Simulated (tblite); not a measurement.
# Run report: HfHSF3, frequency calculation

- system: HfHSF3, SMILES [F][Hf]([F])([F])[SH]
- method: GFN2-xTB, R-SCC (tblite 0.8.0)

The geometry was optimised with GFN2-xTB.

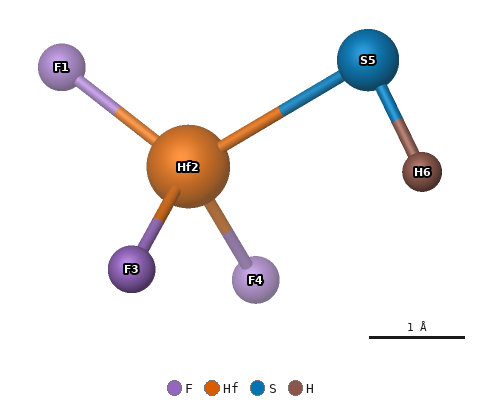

**Figure 1.** The structure as given in the input (ball-and-stick view, seen at a tilt; atoms are numbered from 1 in the order of the input). Sticks mark near contacts. Bond lengths as drawn: F–Hf 1.84 Å, Hf–S 2.38 Å and H–S 1.34 Å.

Input file (run.py)
```python
# GFN2-xTB harmonic vibrations
import json
import numpy as np
from tblite.interface import Calculator
from tblite.interface import symbols_to_numbers
from ase.data import atomic_masses

symbols = list(map(str, np.loadtxt("geom.xyz", skiprows=2, usecols=0, dtype=str, ndmin=1)))
numbers = np.array(symbols_to_numbers(symbols))
positions = np.loadtxt("geom.xyz", skiprows=2, usecols=(1, 2, 3), ndmin=2) / 0.529177210903

xtb = Calculator("GFN2-xTB", numbers, positions, charge=0, uhf=0)
xtb.set("verbosity", 0)
xtb.set("accuracy", 0.01)
wfn = xtb.singlepoint()
h = 0.005  # bohr
n = positions.size
H, D = np.zeros((n, n)), np.zeros((n, 3))
for a in range(n):
    g, d = [], []
    for sign in (1, -1):
        x = positions.ravel().copy()
        x[a] += sign * h
        xtb.update(x.reshape(-1, 3))
        y = xtb.singlepoint()
        g.append(y.get('gradient').ravel())
        d.append(y.get('dipole'))
    H[a], D[a] = (g[0] - g[1]) / (2 * h), (d[0] - d[1]) / (2 * h)
mass = np.repeat(atomic_masses[numbers], 3)
H = (H + H.T) / 2 / np.sqrt(np.outer(mass, mass))
# project out translations and rotations
com = positions - atomic_masses[numbers] @ positions / atomic_masses[numbers].sum()
T = [np.tile(v, len(numbers)) for v in np.eye(3)] + [np.cross(com, v).ravel() for v in np.eye(3)]
U, sv, _ = np.linalg.svd((np.array(T) * np.sqrt(mass)).T)
Q = U[:, (sv > 1e-3 * sv.max()).sum():]
w, V = np.linalg.eigh(Q.T @ H @ Q)
freq = np.sign(w) * np.sqrt(np.abs(w)) * 5140.487
inten = (((Q @ V).T / np.sqrt(mass)) @ D) ** 2
inten = inten.sum(axis=1) * 974.88
print(f"E = {wfn.get('energy'):.8f} Eh, max gradient {np.abs(wfn.get('gradient')).max():.2e} Eh/bohr")
print("mode   frequency/cm^-1   IR/(km/mol)")
for i, (v, s) in enumerate(zip(freq, inten), 1):
    print(f"{i:4d} {v:14.2f} {s:14.3f}")
zpe = freq[freq > 0].sum() / 2 / 219474.63
print(f"imaginary modes: {(freq < -10).sum()}, zero-point energy {zpe:.6f} Eh = {zpe * 2625.4996:.4f} kJ/mol")
out = {k: np.asarray(wfn.get(k)).tolist() for k in ("energy", "gradient", "charges", "dipole", "orbital-energies", "orbital-occupations")}
out.update(symbols=symbols, positions=(positions * 0.529177210903).tolist(), frequencies=freq.tolist(), intensities=inten.tolist(), zpe=zpe)
json.dump(out, open("results.json", "w"))
```

File geom.xyz
```
6
start geometry
F     -0.254040    -1.945360     1.305989
Hf     0.105025    -0.564342     0.148392
F      1.891706    -0.145882     0.069795
F     -0.308294    -0.957953    -1.597738
S     -0.984628     1.509449     0.557697
H     -0.407769     2.040087    -0.530336
```

Hardware: 1 thread of Intel Xeon @ 2.70GHz, 189 GiB of memory available, shared host.

Run as:
```bash
python run.py
```

Output
```
E = -19.71406600 Eh, max gradient 1.89e-05 Eh/bohr
mode   frequency/cm^-1   IR/(km/mol)
   1         -37.19         21.028
   2          68.50         15.041
   3          81.71         46.881
   4         106.69         44.177
   5         128.05         24.944
   6         143.77         11.561
   7         324.06         18.840
   8         453.16         26.943
   9         487.12         55.941
  10         491.14         59.116
  11         505.27         40.521
  12        2322.60         54.545
imaginary modes: 1, zero-point energy 0.011646 Eh = 30.5769 kJ/mol
```

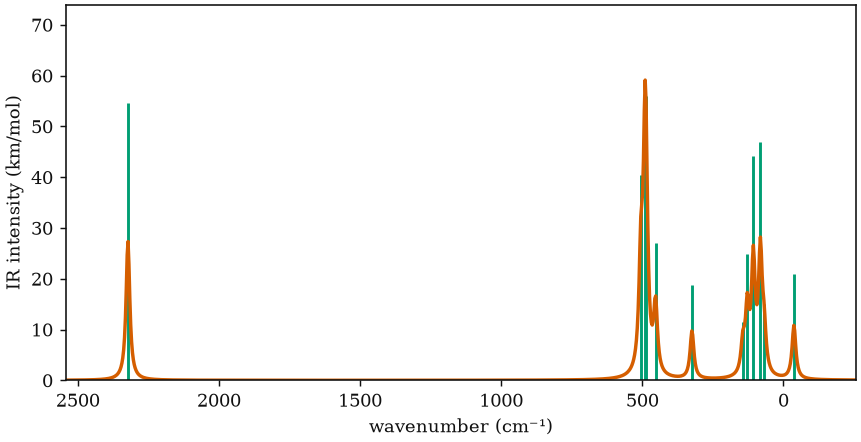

**Figure 2.** Harmonic infrared spectrum, unscaled: sticks (degenerate modes added up, dark ones marked on the axis) with a Lorentzian envelope of 16 cm⁻¹ full width, scaled to the tallest stick; imaginary modes are drawn at negative wavenumbers. 12 modes from 37i to 2323 cm⁻¹, 1 imaginary beyond 8i (37i cm⁻¹): not a clean minimum; so soft a mode can be a shallow saddle, an incomplete relaxation or noise of the force constants. The strongest line is at 491 cm⁻¹ (59 km/mol). All modes, in cm⁻¹ (km/mol): 37i (21), 69 (15.0), 82 (47), 107 (44), 128 (25), 144 (11.6), 324 (18.8), 453 (27), 487 (56), 491 (59), 505 (41), 2323 (55).

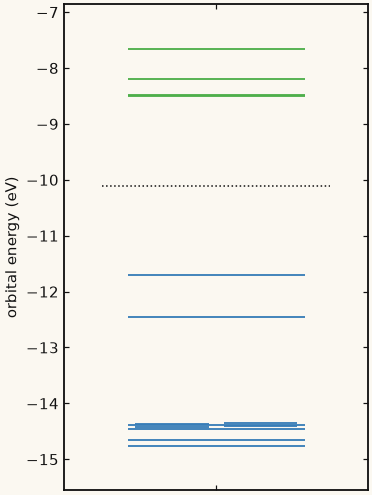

**Figure 3.** Orbital energies near the frontier; the dotted line parts filled from empty levels, and levels within 0.02 eV of each other stand side by side. Highest filled −11.71 eV, lowest empty −8.51 eV, 3.20 eV apart.

Key numbers

| quantity | value |
| --- | --- |
| outcome | converged |
| total energy | −19.714066 hartree |
| basis functions | 31 |
| largest force | 0.001 eV/Å |
| HOMO | −11.71 eV |
| LUMO | −8.51 eV |
| zero-point energy | 0.011646 hartree |
| dipole moment | 0.38 D |
| wavenumbers, lowest and highest | 37i and 2323 cm⁻¹ |
| wall time | 0.65 s |
| peak memory | 0.067 GiB |
